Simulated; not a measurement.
## A family of molecules: the HOMO–LUMO gap

One atom is swapped for its congeners: Si(CH3)2(SH)2; Ge(CH3)2(SH)2; Sn(CH3)2(SH)2. All are singlets with charge 0.

Shapes, held fixed at every level: PBE0-D4/def2-TZVP. Flexible molecules stand in one conformer, not always the lowest. Programs: an electronic-structure code. Values in eV.

| level | Si(CH3)2(SH)2 | Ge(CH3)2(SH)2 | Sn(CH3)2(SH)2 |
| --- | --- | --- | --- |
| PBE-D4/def2-TZVPP | 5.43 | 4.88 | 4.46 |
| r2SCAN-D4/def2-TZVPP | 6.11 | 5.40 | 4.98 |
| B3LYP-D4/def2-TZVPP | 6.99 | 6.52 | 6.04 |
| PBE0-D4/def2-TZVPP | 7.53 | 7.03 | 6.58 |
| wB97M-V/def2-TZVPP | 11.32 | 11.03 | 10.61 |
| wB97X-V/def2-TZVPP | 11.83 | 11.45 | 10.98 |

At wB97X-V/def2-TZVPP the HOMO–LUMO gap falls at every step, from 11.83 to 10.98 eV. Every level shows the same order. For atoms past krypton def2 sets carry core potentials with scalar relativity. Relativity is left out for Ge unless named. Orbital gaps aren't excitation energies, and the LUMO depends on the basis.

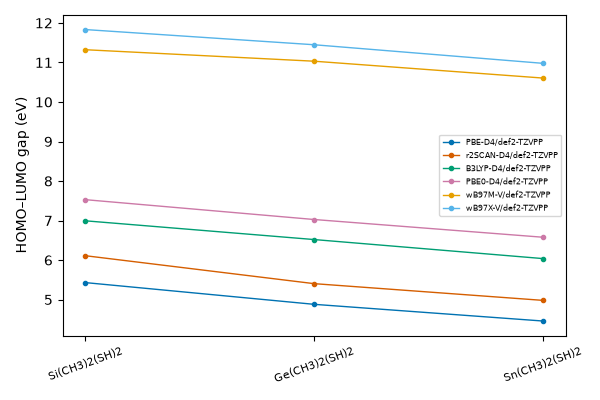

The trend along the series, level by level.

Run times: 18 timed runs behind this (inputs of 13 atoms) took 1.6 to 7 s of wall time each (median 2.9 s), on 2 to 4 threads of AMD EPYC 7R13 or AMD EPYC 9R45, plus one NVIDIA H100 GPU for 12 of the runs. The hosts and some GPUs were shared, so the times are rough. The program was a development build.
